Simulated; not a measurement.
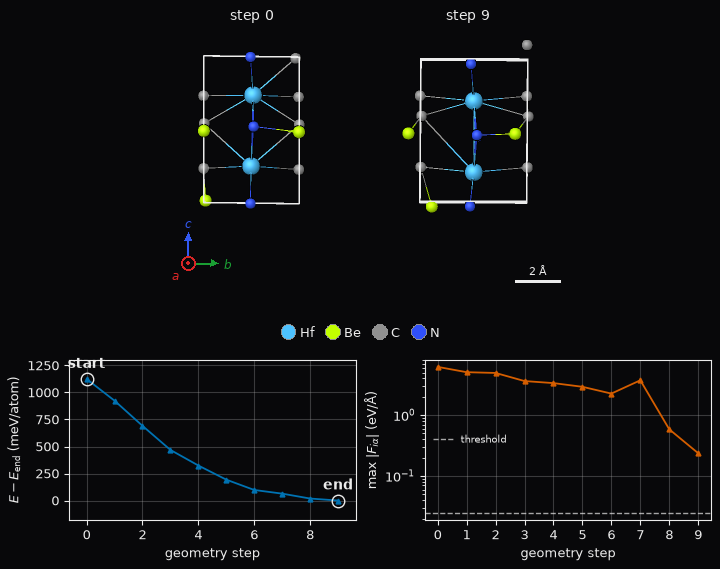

First and last geometry of a relaxation of solid HfBeC₂N (a generated structure, set up in P1) (coarse preliminary run), with the history of the run. A ball-and-stick model of the cell of the calculation, seen along the a axis.

Method: DFT PBE, scalar-relativistic, plane waves, PAW. Set-up: plane-wave cutoff 420 eV; k-point mesh 6 × 6 × 4; occupations gaussian; smearing width 0.2 eV; no spin polarisation; cell and atoms relaxed; force threshold 0.025 eV/Å; at most 60 steps.

> Did the run converge, and what did it change?

The run was cut off at its time limit before the relaxation converged, so the last structure is only a point on the way. After 9 geometry steps the energy has fallen by 1125 meV per atom. Largest force component: 6.2 eV/Å at the start, 0.24 eV/Å at the end. The pressure goes from 4.11 to −1.70 GPa. A C atom moves most relative to the cell: 0.74 Å along [0 1 3]. Largest moves by element: C 0.74 Å, Be 0.57 Å, N 0.44 Å, Hf 0.39 Å. Cell: a 3.284 → 3.213 Å (−2.1 %), b 4.295 → 4.823 Å (+12.3 %), c 6.623 → 6.431 Å (−2.9 %), α 90.7° → 89.8°, β 90.9° → 88.5°, γ 90.0° → 90.3°. Volume +6.7 %. Some distances before and after: C–C 2.265 → 1.296 Å, C–Hf 2.542 → 3.496 Å, C–Hf 2.725 → 3.510 Å, C–Hf 2.743 → 3.514 Å. New near contacts form: C–C (2.27 → 1.30 Å). Bond angles that change, for instance: C–Be–C 172.8° → 116.1°, C–Be–C 165.9° → 116.7°, Be–C–Be 174.1° → 127.6°. The space group stays P1 (No. 1). Cost: 5 min on 1 thread of Intel(R) Xeon(R) Platinum 8488C (Sapphire Rapids) (shared host), peak memory 0.6 GiB.
